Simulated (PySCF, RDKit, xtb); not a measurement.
# AlBHS: from the formula to a structure

Given the formula AlBHS (odd number of electrons) and nothing else, which arrangement of the atoms is the most stable in the gas at 600 K, and what are its properties?

The funnel: GFN2-xTB relaxations, single points with a density functional, relaxations at B3LYP-D4/def2-SVP, harmonic vibrations (at GFN2-xTB), and a last energy at a higher level. All values are calculated.

2 further runs of the same task are left out: 1 that didn't finish, 1 set aside as unsound or not needed.

### Step 1. Drawing up candidates

A program enumerates the bonding patterns with one Lewis structure each (two rings at most, one unusual centre or charged pair), with their diastereomers. O–O, O–halogen and N–halogen bonds and N–N–N chains are not drawn. That gives 12 candidates.

| label | SMILES | spin |
| --- | --- | --- |
| c100 | [B]1[AlH][S]1 | doublet |
| c241 | [B]1=[SH][Al]1 | doublet |
| c302 | [Al][BH][S] | doublet |
| c408 | [BH][S][Al] | doublet |
| c609 | [Al][B]S | doublet |
| c619 | [B][AlH][S] | doublet |
| c740 | B#[S][AlH] | doublet |
| c742 | [BH]1[Al][S]1 | doublet |
| c750 | [BH][Al+][S-] | doublet |
| c763 | [B][Al][SH] | doublet |
| c885 | [AlH][B]=S | doublet |
| c947 | [B]=[SH][Al] | doublet |

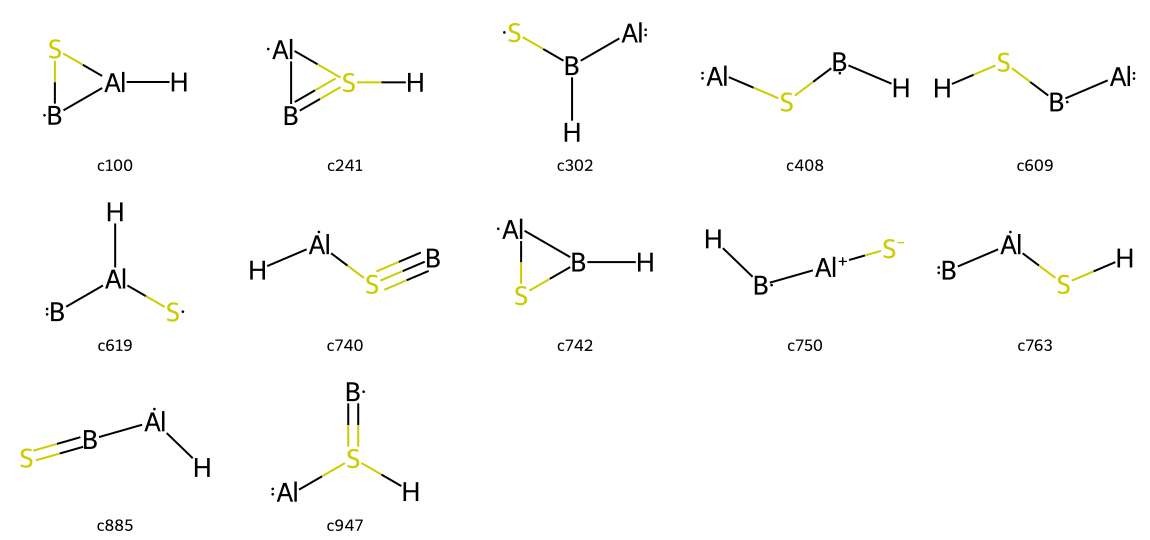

Structural formulas of the candidates.

Candidates are built by distance geometry, with a force field where one applies, in up to four conformers (letters a to d). 16 starts with atoms placed at random are added, to find patterns that the rules miss.

### Step 2. Cheap relaxation of all starts

All 40 starts are relaxed the same way. One of them, c763b (enumerated, embedded by distance geometry and UFF), in full:

File start.xyz:

```xyz
4
c763b
Al     1.526605     0.700999     0.356125
B      0.039062     0.460602    -1.099582
S      2.447967     2.611896     1.188433
H      3.402792     2.354081     0.171647
```

Started as:

```bash
$ xtb start.xyz --gfn 2 --opt --uhf 1
```

The log of the run, shortened:

```text
* xtb version 6.7.1
[...]
          :  # basis functions                  25          :
[...]
          :  # electrons                        13          :
[...]
          :  Hamiltonian                  GFN2-xTB          :
[...]
          :  net charge                          0          :
          :  unpaired electrons                  1          :
[...]
   *** convergence criteria satisfied after 34 iterations ***
[...]
   *** GEOMETRY OPTIMIZATION CONVERGED AFTER 10 ITERATIONS ***
[...]
   *** convergence criteria satisfied after 3 iterations ***
[...]
         ::                     SUMMARY                     ::
         :::::::::::::::::::::::::::::::::::::::::::::::::::::
         :: total energy              -5.862209115575 Eh    ::
         :: gradient norm              0.000540114616 Eh/a0 ::
         :: HOMO-LUMO gap              0.066136506285 eV    ::
         ::.................................................::
         :: SCC energy                -5.892497493850 Eh    ::
         :: -> isotropic ES            0.009290449824 Eh    ::
         :: -> anisotropic ES          0.001620295779 Eh    ::
         :: -> anisotropic XC         -0.010440369047 Eh    ::
         :: -> dispersion             -0.002148864670 Eh    ::
         :: repulsion energy           0.030288378275 Eh    ::
         :: add. restraining           0.000000000000 Eh    ::
         :: total charge              -0.000000000004 e     ::
         :::::::::::::::::::::::::::::::::::::::::::::::::::::
[...]
         7        0.7823           -0.2644854              -7.1970 (HOMO)
         8        0.2177           -0.2620549              -7.1309 (LUMO)
[...]
          | TOTAL ENERGY               -5.862209115575 Eh   |
          | GRADIENT NORM               0.000540114616 Eh/α |
          | HOMO-LUMO GAP               0.066136506285 eV   |
           -------------------------------------------------
[...]
```

### Step 3. What the search left

40 of the 40 relaxations converged; the search merged 30 into others by its test of bonds and energy. 10 distinct structures remain:

| label | start | SMILES after | spin | energy (kcal/mol) | note |
| --- | --- | --- | --- | --- | --- |
| c309 | random and drawn | [BH]1[Al][S]1 | doublet | 0.0 |  |
| c885a | drawn and random | [AlH][B]=S | doublet | 5.3 |  |
| c619a | drawn and random | [B]1[AlH][S]1 | doublet | 6.6 | bonds changed |
| c100a | drawn | [B]1[AlH][S]1 | doublet | 6.9 |  |
| c406 | random and drawn | [BH][Al+][S-] | doublet | 7.2 |  |
| c550 | random | [BH][S][Al] | doublet | 20.9 |  |
| c740a | drawn | B#[S][AlH] | doublet | 36.6 |  |
| c241a | drawn and random | [Al][B]S | doublet | 59.1 | bonds changed |
| c763b | drawn | [B][Al][SH] | doublet | 70.9 |  |
| c763a | drawn | [B][Al][SH] | doublet | 71.3 |  |

GFN2-xTB has no spin polarisation, so it can't rank spin states and is rough for open shells.

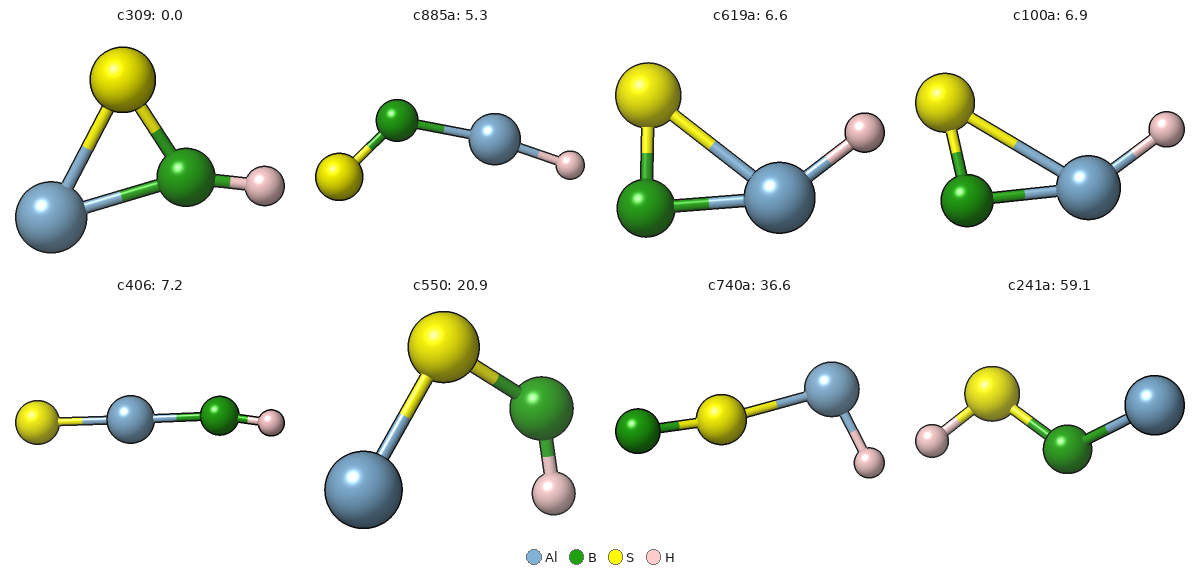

The 8 lowest minima that did not fall apart, with their GFN2-xTB energies in kcal/mol.

### Step 4. Screening with a density functional

A choice of the minima (the low ones first, few conformers of a pattern, up to a cap) and the lowest that fell apart get a single point at r2SCAN-D4/def2-SVP on the tight-binding geometry, and one at HF/STO-3G for comparison. The first, c309:

File run.py:

```python
# [BH]1[Al][S]1
from pyscf import gto, dft

system = gto.Mole()
system.atom = [
    ('Al', (-0.212907, -0.006787, 1.861350)),
    ('B', (0.108429, 0.128653, -0.189569)),
    ('S', (-1.621821, 0.020262, 0.004457)),
    ('H', (0.730459, 0.219652, -1.172858)),
]
system.max_memory = 3720
system.verbose = 3
system.basis = 'def2-svp'
system.spin = 1
system.build()

calc0 = dft.UKS(system)
calc0.xc = 'r2scan'
calc0 = calc0.density_fit(auxbasis='def2-universal-jkfit')
calc0.grids.level = 3
calc0.conv_tol = 1e-09
calc0.max_cycle = 100
calc0.disp = 'd4'
calc0.kernel()
if not calc0.converged:
    calc0 = calc0.newton().run(calc0.mo_coeff, calc0.mo_occ)
for _ in range(3):
    mo, _, stable, _ = calc0.stability(return_status=True)
    if stable:
        break
    calc0.kernel(calc0.make_rdm1(mo, calc0.mo_occ))

e_final = calc0.e_tot
print(f'total energy: {e_final:.8f} hartree')
```

Started as:

```bash
$ OMP_NUM_THREADS=2 python run.py
```

The log of the run:

```text
WARN: HOMO -0.190804584080146 >= LUMO -0.190804584080146

converged SCF energy = -665.764906780457  <S^2> = 0.7729078  2S+1 = 2.0227781
<class 'pyscf.df.df_jk.DFUKS'> wavefunction is stable in the internal stability analysis
total energy: -665.76490678 hartree
```

Run time: 54 s. Hardware: 2 threads of Intel Xeon at 2.70GHz, shared host; peak memory 0.38 GiB.

Relative energies in kcal/mol, each column from its lowest structure that stays in one piece:

| label | SMILES | spin | GFN2-xTB | HF/STO-3G | r2SCAN-D4/def2-SVP |
| --- | --- | --- | --- | --- | --- |
| c309 | [BH]1[Al][S]1 | doublet | 0.0 | 0.6 | 0.0 |
| c550 | [BH][S][Al] | doublet | 20.9 | 0.0 | 13.7 |
| c619a | [B]1[AlH][S]1 | doublet | 6.6 | 39.9 | 29.9 |
| c100a | [B]1[AlH][S]1 | doublet | 6.9 | 46.5 | 34.2 |
| c885a | [AlH][B]=S | doublet | 5.3 | 50.0 | 34.4 |
| c406 | [BH][Al+][S-] | doublet | 7.2 | 59.5 | 40.2 |

[end of part 1 of 3]
